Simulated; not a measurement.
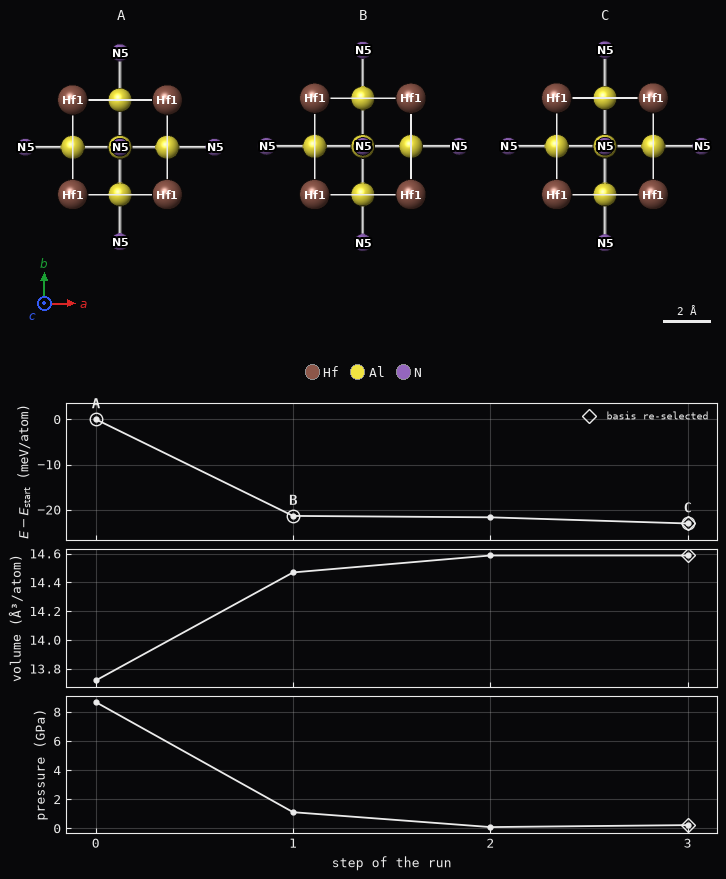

Frames of a relaxation of crystalline HfAl3N (a generated structure, set up in Pm-3m) (coarse preliminary run), marked on the history of the run. A ball-and-stick model of the cell of the calculation, seen along the c axis.

Theory: DFT PBE, scalar-relativistic, plane waves, PAW.

The input:
```yaml
crystal:
  lattice:
    - [4.09348207, 0.0, 0.0]
    - [0.0, 4.09348207, 0.0]
    - [0.0, 0.0, 4.09348207]
  atoms:
    - { symbol: Hf, position: [0.0, 0.0, 0.0] }
    - { symbol: Al, position: [0.0, 0.5, 0.5] }
    - { symbol: Al, position: [0.5, 0.0, 0.5] }
    - { symbol: Al, position: [0.5, 0.5, 0.0] }
    - { symbol: "N", position: [0.5, 0.5, 0.5] }
basis:
  ecutwfc: 420
kpoints:
  mp_grid: { grid: [4, 4, 4] }
hamiltonian:
  xc: pbe
scf:
  occupations: { method: gaussian, width: 0.1 }
  lower_state_search: "off"
output:
  forces: true
  stress: true
  eigenvalues: true
relax:
  adjacent_minimum: "off"
  f_tol: 0.04
  max_steps: 70
  cell: { stress_tol: 0.4 }
```

Launched with:
```bash
dft run input.yaml --threads 1 --pin off --max-ram 2560MiB --backend cpu --events-out ev --progress --plain --runs-dir out
```

**What happens along the run?**

No atom moves by more than 0.005 Å relative to the cell. Cell: a = b = c 4.093 → 4.178 Å (+2.1 %). Volume +6.3 %. Near-neighbour distances that change, for instance: Hf1–Al2 2.895 → 2.954 Å, Al2–N5 2.047 → 2.089 Å. The space group stays Pm-3m (No. 221). Over 2 accepted moves (3 points after the start) the energy falls by 23.0 meV per atom. All forces vanish by symmetry, so only the cell relaxes. The pressure goes from 8.68 to 0.23 GPa. At 1 point the geometry stayed and the basis and grid were re-selected for the new cell (energy shift of 1.4 meV per atom at most each time). The run took 6.7 s on 1 thread of Intel(R) Xeon(R) Processor @ 2.70GHz, with other jobs on the host, peak memory 0.36 GiB. Energy changes below include the shifts from bases selected anew. From step 0 to 1: volume +5.5 %, energy −21.4 meV per atom. From step 1 to 3: volume +0.8 %, energy −1.7 meV per atom.

Limits of the set-up: the k-point mesh may be coarse for a cell with partly filled bands.
